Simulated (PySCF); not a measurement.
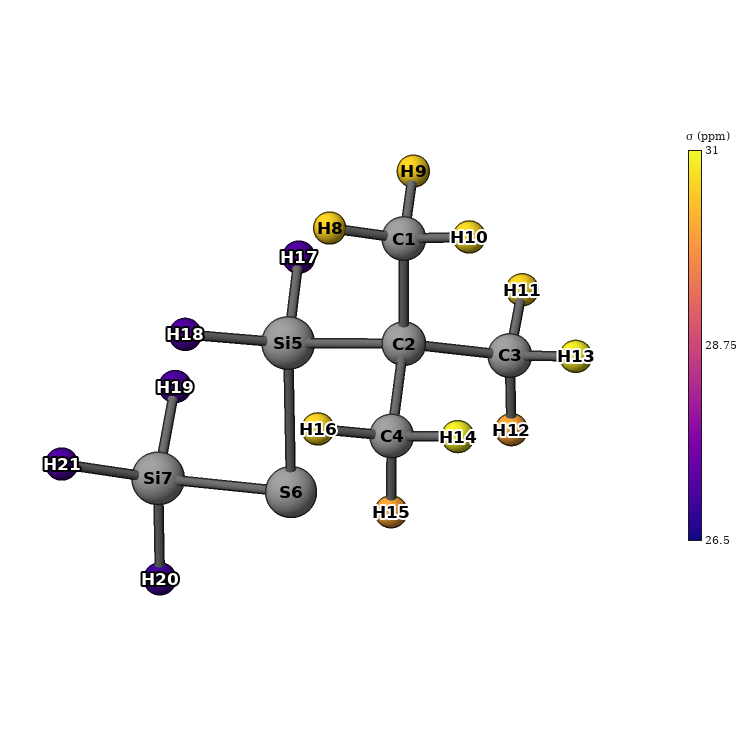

Atoms are coloured by their isotropic NMR shieldings (H only, the others grey). The geometry was computed by an optimisation with GFN2-xTB. No frequency run is at hand to confirm it as a minimum. Properties computed with GIAO PBE0/pcSseg-1 NMR shielding, non-relativistic, gas phase (PySCF 2.14.0).

List the isotropic NMR shieldings of the H atoms.

| atom | σ (ppm) |
| --- | --- |
| H8 | 30.59 |
| H9 | 30.59 |
| H10 | 30.67 |
| H11 | 30.63 |
| H12 | 30.07 |
| H13 | 30.87 |
| H14 | 30.88 |
| H15 | 30.07 |
| H16 | 30.63 |
| H17 | 27.14 |
| H18 | 27.14 |
| H19 | 27.10 |
| H20 | 26.99 |
| H21 | 27.10 |

The geometry is semi-empirical. Around Si such bond lengths and angles can be off by a tenth of an ångström or more and by several degrees, and values that hang on the shape move with them.

The PBE0/pcSseg-1 NMR shielding run behind this (21 atoms in its input) took 66 s (wall time) on one thread of Arm Neoverse N1, with a peak memory of 0.95 GiB. The host was shared, so the time is rough.
